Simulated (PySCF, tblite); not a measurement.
**C4H5Ge2O radical: geometry, infrared bands and EPR parameters**

Wanted: the infrared bands and EPR parameters of C4H5Ge2O radical (`[C]#[C][Ge@@H]([C]#C)[O][GeH3]`), by calculation.

Programs: tblite 0.8.0 and PySCF 2.14.0, with density-fitted response routines of our own. Each step states its level of theory. These are calculated values for one molecule in the gas phase, unless marked as measured. Atoms count from 0, in the outputs and in this text.

## Step 1: The starting structure

12 atoms, charge 0, multiplicity 2; geometry from: force field or distance geometry start.

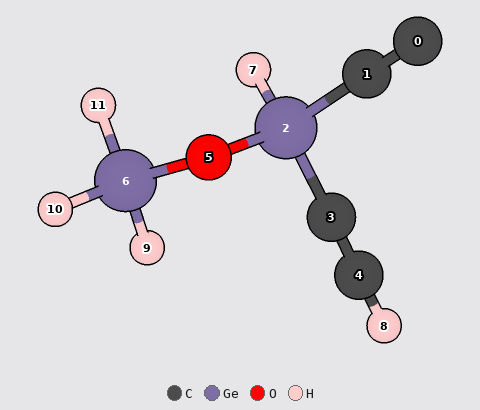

The starting geometry (carbon dark grey, germanium purple, oxygen red, hydrogen pink), atoms numbered.

## Step 2: Geometry optimisation with GFN2-xTB

The job: settings as JSON, then the geometry in Å.

```
{"job": {"kind": "relax", "xc": "GFN2-xTB", "basis": "xTB"}, "charge": 0, "multiplicity": 2}
C     -1.488100     3.114500    -1.887800
C     -1.088700     2.097200    -1.415000
Ge    -0.425400     0.479500    -0.645000
C      1.459000     0.521700    -0.679500
C      2.663400     0.531200    -0.676600
O     -1.025500     0.352000     1.037700
Ge    -0.768600    -1.357500     1.496100
H     -0.940900    -0.701100    -1.498700
H      3.727600     0.546000    -0.694100
H      0.728800    -1.729000     1.388500
H     -1.226300    -1.567800     2.965700
H     -1.614100    -2.287300     0.582600
```

Started as:

```bash
$ OMP_NUM_THREADS=1 python probes_run.py task.json out
```

One launch serves the whole session: the jobs run in the order shown.

What it wrote:

```text
step      E/eV     max force
  0    -511.03123    0.976
  1    -511.06860    1.602
  2    -511.12860    0.811
  3    -511.15270    0.881
  4    -511.15668    1.965
  5    -511.17965    0.317
  6    -511.18502    0.283
  7    -511.19813    0.456
  8    -511.20647    0.385
  9    -511.21831    0.313
 10    -511.22667    0.251
 11    -511.23568    0.280
 12    -511.24738    0.371
 13    -511.26501    0.523
 14    -511.28556    0.549
 15    -511.30237    0.347
 16    -511.31171    0.272
 17    -511.31790    0.274
 18    -511.32520    0.246
 19    -511.33244    0.323
 20    -511.33820    0.234
 21    -511.34280    0.245
 22    -511.34855    0.319
 23    -511.35687    0.358
 24    -511.36687    0.469
 25    -511.37429    0.301
 26    -511.37848    0.129
 27    -511.38000    0.093
 28    -511.38107    0.084
 29    -511.38283    0.153
 30    -511.38600    0.232
 31    -511.39127    0.435
 32    -511.39845    0.428
 33    -511.40559    0.823
 34    -511.41267    0.180
 35    -511.41745    0.712
 36    -511.42077    0.191
 37    -511.42261    0.149
 38    -511.42505    0.207
 39    -511.42637    0.103
 40    -511.42816    0.113
 41    -511.43031    0.224
 42    -511.43132    0.314
 43    -511.43353    0.188
 44    -511.43451    0.262
 45    -511.43663    0.170
 46    -511.43922    0.118
 47    -511.44161    0.245
 48    -511.44529    0.349
 49    -511.44801    0.180
 50    -511.45007    0.332
 51    -511.45413    0.121
 52    -511.45563    0.098
 53    -511.45781    0.127
 54    -511.45930    0.156
 55    -511.46089    0.152
 56    -511.46220    0.184
 57    -511.46345    0.136
 58    -511.46502    0.152
 59    -511.46658    0.099
 60    -511.46771    0.089
 61    -511.46836    0.070
 62    -511.46863    0.068
 63    -511.46895    0.058
 64    -511.46961    0.069
 65    -511.47024    0.088
 66    -511.47067    0.069
 67    -511.47090    0.053
 68    -511.47108    0.036
 69    -511.47138    0.054
 70    -511.47180    0.068
 71    -511.47224    0.052
 72    -511.47251    0.036
 73    -511.47269    0.034
 74    -511.47287    0.040
 75    -511.47308    0.055
 76    -511.47331    0.067
 77    -511.47354    0.071
 78    -511.47371    0.060
 79    -511.47382    0.051
 80    -511.47390    0.042
 81    -511.47396    0.041
 82    -511.47407    0.032
 83    -511.47424    0.041
 84    -511.47440    0.035
 85    -511.47450    0.038
 86    -511.47454    0.021
 87    -511.47457    0.016
 88    -511.47461    0.019
 89    -511.47471    0.018
 90    -511.47481    0.022
 91    -511.47489    0.015
 92    -511.47492    0.023
 93    -511.47494    0.020
 94    -511.47496    0.014
 95    -511.47498    0.012
 96    -511.47501    0.016
 97    -511.47503    0.018
 98    -511.47505    0.009
```

Step by step: (not every step is listed)

| step | energy from step 0 (eV) | largest force (eV/Å) |
| --- | --- | --- |
| 0 | 0.0000 | 0.9756 |
| 1 | -0.0374 | 1.6019 |
| 2 | -0.0974 | 0.8110 |
| 3 | -0.1215 | 0.8810 |
| 4 | -0.1255 | 1.9653 |
| 5 | -0.1484 | 0.3171 |
| 6 | -0.1538 | 0.2827 |
| 7 | -0.1669 | 0.4559 |
| 8 | -0.1752 | 0.3849 |
| 16 | -0.2805 | 0.2716 |
| 24 | -0.3356 | 0.4693 |
| 32 | -0.3672 | 0.4281 |
| 40 | -0.3969 | 0.1128 |
| 48 | -0.4141 | 0.3491 |
| 56 | -0.4310 | 0.1837 |
| 64 | -0.4384 | 0.0687 |
| 72 | -0.4413 | 0.0357 |
| 80 | -0.4427 | 0.0416 |
| 88 | -0.4434 | 0.0188 |
| 93 | -0.4437 | 0.0201 |
| 94 | -0.4437 | 0.0136 |
| 95 | -0.4438 | 0.0119 |
| 96 | -0.4438 | 0.0158 |
| 97 | -0.4438 | 0.0177 |
| 98 | -0.4438 | 0.0093 |

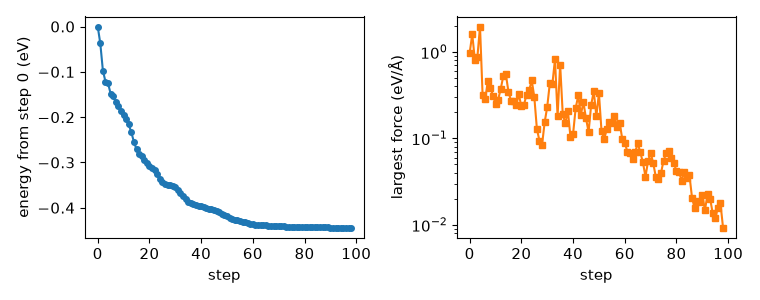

Energy and force, step by step.

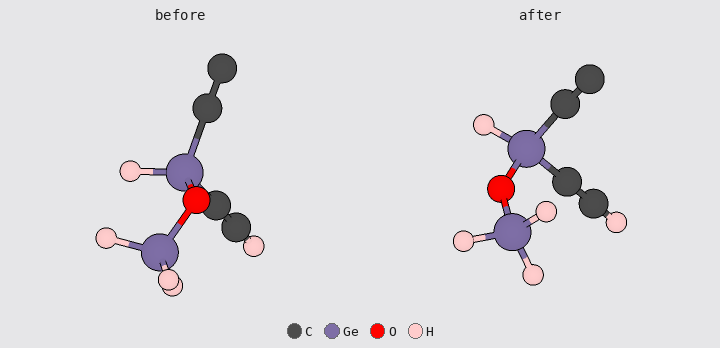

The geometry before (left) and after (right).

Close pairs (by a distance rule), those that changed most:

| bond | before (Å) | after (Å) | change (Å) |
| --- | --- | --- | --- |
| Ge6–H11 | 1.554 | 1.497 | -0.057 |
| Ge6–H10 | 1.554 | 1.499 | -0.055 |
| Ge2–O5 | 1.791 | 1.737 | -0.054 |
| Ge6–H9 | 1.547 | 1.501 | -0.046 |
| O5–Ge6 | 1.788 | 1.744 | -0.044 |
| Ge2–H7 | 1.545 | 1.510 | -0.036 |
| Ge2–C3 | 1.885 | 1.909 | +0.024 |
| C1–Ge2 | 1.910 | 1.925 | +0.015 |

The final coordinates are the input of the step that follows.

## Step 3: Harmonic vibrations with GFN2-xTB

The job: settings as JSON, then the geometry in Å.

```
{"job": {"kind": "ir", "xc": "GFN2-xTB", "basis": "xTB"}, "charge": 0, "multiplicity": 2}
C     -1.649633     2.940999    -0.467075
C     -1.105332     1.932493    -0.818625
Ge    -0.248612     0.252278    -1.206475
C      1.634902     0.500960    -1.017913
C      2.813874     0.662038    -0.839575
O     -0.810658    -0.935576    -0.070344
Ge    -0.924290    -1.369841     1.615059
H     -0.681595    -0.302354    -2.541983
H      3.850035     0.800327    -0.706111
H      0.459753    -1.698460     2.094071
H     -1.516682    -0.216113     2.365850
H     -1.820565    -2.567437     1.567094
```

What it wrote:

```text
mode    cm-1     km/mol
  1      19.7      0.55
  2      32.2      1.04
  3      45.8      1.79
  4      71.4      0.76
  5     121.9      4.21
  6     131.7      5.54
  7     160.9      0.47
  8     225.2      9.70
  9     263.6     20.53
 10     281.4     28.72
 11     319.5     17.89
 12     459.4     29.61
 13     503.8     52.89
 14     579.4    113.70
 15     588.2    148.39
 16     601.4     67.85
 17     614.2    433.99
 18     673.0    133.24
 19     676.8    126.48
 20     692.1    184.59
 21     790.3    117.57
 22     794.8     97.51
 23     803.7    165.61
 24    1889.6    249.42
 25    1939.4     95.09
 26    2018.0    449.25
 27    2041.0    450.29
 28    2175.1     34.28
 29    2200.0      0.53
 30    3337.5      2.54
```

The strongest bands and the atoms that carry them (share of the mass-weighted mode):

| cm⁻¹ | km/mol | atoms |
| --- | --- | --- |
| 588 | 148.4 | H11 38 %, H7 27 %, H9 15 % |
| 614 | 434.0 | H7 43 %, O5 19 %, H10 15 % |
| 673 | 133.2 | H8 76 %, C4 15 % |
| 692 | 184.6 | O5 35 %, H7 33 % |
| 804 | 165.6 | H9 51 %, H10 43 % |
| 1890 | 249.4 | H7 98 % |
| 2018 | 449.2 | H10 48 %, H9 47 % |
| 2041 | 450.3 | H11 73 %, H10 20 % |

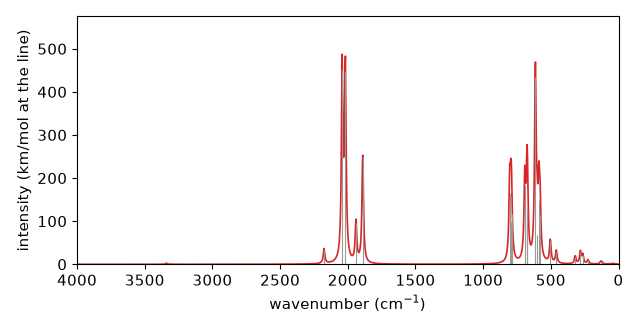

The infrared spectrum from these modes, unscaled. Lines are broadened to a width of 14 cm⁻¹ (Lorentzian).

## Step 4: g tensor and hyperfine couplings: B3LYP/def2-TZVP-core+pcH-1

The job, as its differences from that of step 3:

```diff
@@ -1,2 +1,2 @@
-{"job": {"kind": "ir", "xc": "GFN2-xTB", "basis": "xTB"}, "charge": 0, "multiplicity": 2}
+{"job": {"kind": "epr", "basis": "pcH-1"}, "charge": 0, "multiplicity": 2}
 C     -1.649633     2.940999    -0.467075
```

Level: UKS B3LYP, def2-TZVP-core on Ge, pcH-1 on C H O, non-relativistic, mean-field spin-orbit, GIAO.

What it wrote:

```text
UKS, coarse grid
  cycle   1  E = -4384.26872447  |g| = 2.00e+00
  cycle   2  E = -4382.98997568  |g| = 2.12e+00
  cycle   3  E = -4383.84163736  |g| = 1.31e+00
  cycle   4  E = -4384.53660170  |g| = 3.75e-01
  cycle   5  E = -4384.51399283  |g| = 3.62e-01
  cycle   6  E = -4384.58003829  |g| = 9.40e-02
  cycle   7  E = -4384.58342027  |g| = 2.11e-02
  cycle   8  E = -4384.58352466  |g| = 1.87e-02
  cycle   9  E = -4384.58371209  |g| = 6.70e-03
  cycle  10  E = -4384.58374893  |g| = 2.74e-03
  cycle  11  E = -4384.58377262  |g| = 1.50e-03
  cycle  12  E = -4384.58378251  |g| = 1.04e-03
  cycle  13  E = -4384.58378763  |g| = 8.36e-04
UKS, final grid
  cycle   1  E = -4384.58383153  |g| = 8.07e-04
  cycle   2  E = -4384.58383257  |g| = 1.26e-03
  cycle   3  E = -4384.58383338  |g| = 3.86e-04
  cycle   4  E = -4384.58383422  |g| = 3.57e-04
  cycle   5  E = -4384.58383551  |g| = 2.90e-04
  cycle   6  E = -4384.58383594  |g| = 1.72e-04
  cycle   7  E = -4384.58383612  |g| = 5.05e-05
  cycle   8  E = -4384.58383613  |g| = 5.05e-05
  cycle   9  E = -4384.58383613  |g| = 2.41e-05
E = -4384.58383613 Eh   <S^2> = 0.7700 (exact 0.7500)
g shifts (ppm)      1          2          3
  rmc          -174       -174       -174
  gc             18          7          6
  oz_so        -161        810       1645
  total        -317        643       1477
hyperfine (MHz)  atom isotope    a_iso     a_fc   dipolar eigenvalues
    0   13C     902.09     902.04    -56.77    -56.56    113.33
    1   13C     122.18     122.33    -29.25    -28.65     57.90
    2  73Ge      -5.32      -5.47     -3.51      1.72      1.80
    3   13C      -0.99      -1.00     -0.46     -0.27      0.73
    4   13C       0.41       0.42     -0.56     -0.23      0.79
    5   17O       1.36       1.42     -2.58      1.14      1.44
    6  73Ge       0.15       0.15     -0.05     -0.01      0.06
    7    1H      11.17      11.17     -0.90     -0.37      1.27
    8    1H      -0.27      -0.27     -0.48     -0.26      0.74
    9    1H       0.13       0.13     -0.36     -0.33      0.69
   10    1H       0.90       0.90     -0.85     -0.82      1.67
   11    1H       0.17       0.18     -0.35     -0.31      0.65
```

Run time: 5.6 min. Hardware: 1 thread of Arm Neoverse V2, shared host; peak memory 1.4 GiB.

Principal g values 2.00200, 2.00296, 2.00380; g(iso) = 2.00292, against 2.00232 for a free electron.

Mean a(iso) over the nuclei that a row names, and the largest dipolar term of the row (other rows stand at the frozen geometry):

| nuclei | isotope | a(iso) (MHz) | a(iso) (G, at g = 2.0023) | largest dipolar term (MHz) |
| --- | --- | --- | --- | --- |
| C0 | 13C | 902.1 | 321.9 | 113.3 |
| C1 | 13C | 122.2 | 43.6 | 57.9 |
| H7 | 1H | 11.2 | 4.0 | 1.3 |
| Ge2 | 73Ge | -5.3 | -1.9 | -3.5 |
| O5 | 17O | 1.4 | 0.5 | -2.6 |
| C3 | 13C | -1.0 | -0.4 | 0.7 |
| C4 | 13C | 0.4 | 0.1 | 0.8 |
| H9, H10, H11 | 1H | 0.4 | 0.1 | 1.7 |
| H8 | 1H | -0.3 | -0.1 | 0.7 |
| Ge6 | 73Ge | 0.1 | 0.1 | 0.1 |

Mulliken spin populations:

| atom | value (e) |
| --- | --- |
| C0 | 1.12 |
| C1 | -0.18 |
| Ge2 | 0.05 |
| C3 | 0.00 |
| C4 | 0.00 |
| O5 | 0.01 |
| Ge6 | 0.00 |
| H7 | 0.00 |
| H8 | 0.00 |
| H9 | 0.00 |
| H10 | 0.00 |
| H11 | 0.00 |

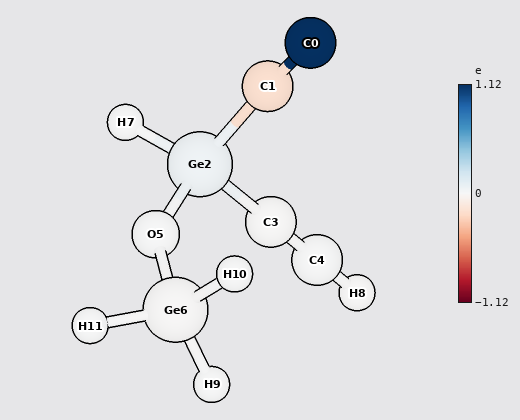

Mulliken spin populations, as colours on the atoms.

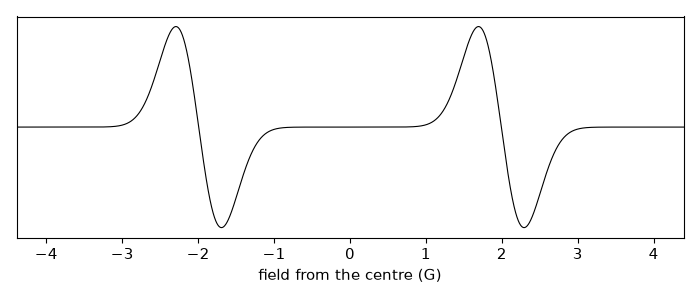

First-order isotropic spectrum (first derivative, main isotopes with spin only, couplings over 0.8 MHz, Gaussian width 0.3 G; couplings of the frozen geometry, rotation of groups not averaged beyond the rows shown).

Orbitals, density, ELF and potential are computed afterwards from the orbital file.

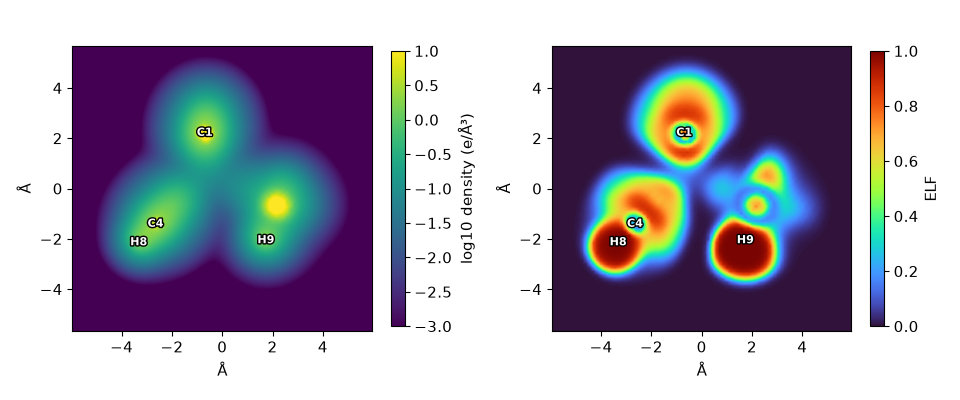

Density (left) and ELF (right) in a plane through or near 4 of the atoms.

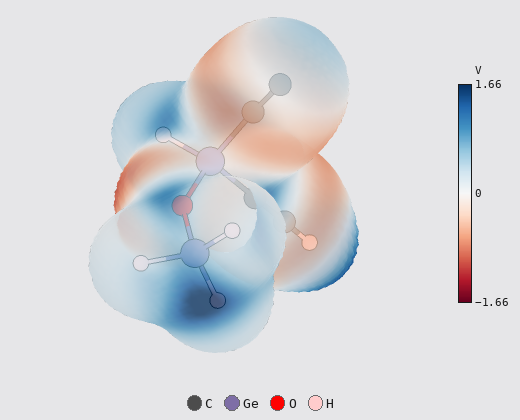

Electrostatic potential on the surface of density 0.002 e/bohr³; red is low, blue high. It runs from -0.84 V near O5 to 1.66 V near H8.

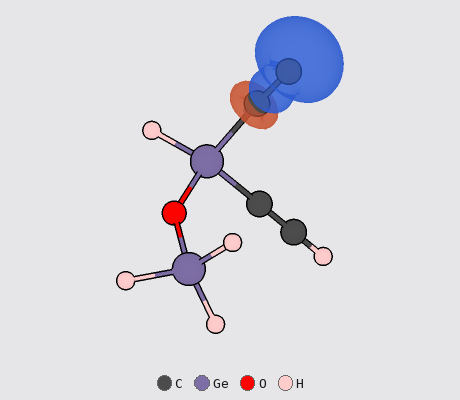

Spin density at ±0.06 e/Å³ (alpha excess blue, beta excess red).

## Step 5: Results

```
                                                                  quantity                  value
                                 strongest single infrared mode (GFN2-xTB)  2041 cm⁻¹, 450 km/mol
                                              zero-point energy (GFN2-xTB)          35.8 kcal/mol
                                                            g(iso) (B3LYP)                2.00292
                                                                      ⟨S²⟩     0.770 (exact 0.75)
                                        largest a(iso) (averaged by class)   13C on C0, 902.1 MHz
potential on the surface of density 0.002 e/bohr³, 1st and 99th percentile     -0.84 V and 1.66 V
```

Over 98 steps the energy fell by 0.444 eV; of the close pairs, Ge6–H11 changed most, 1.554 to 1.497 Å. The frame itself reshapes: Ge2···Ge6 goes from 2.84 to 3.32 Å. No mode is imaginary among the 30: a minimum at this level. The strongest single mode, at 2041 cm⁻¹, moves mainly H11. Unscaled tight-binding wavenumbers are off by several per cent, some by more. Its intensities can rank the bands wrongly. C0 carries the largest spin population, 1.12 e. The isotropic g lies 0.6 ppt above the free-electron value. The hyperfine terms hold no scalar relativity, which the heavier nuclei need. These values are for one conformer; the search (at its own cheap level) found 1 more, at 0.05 kcal/mol, and measured spectra average over such forms.
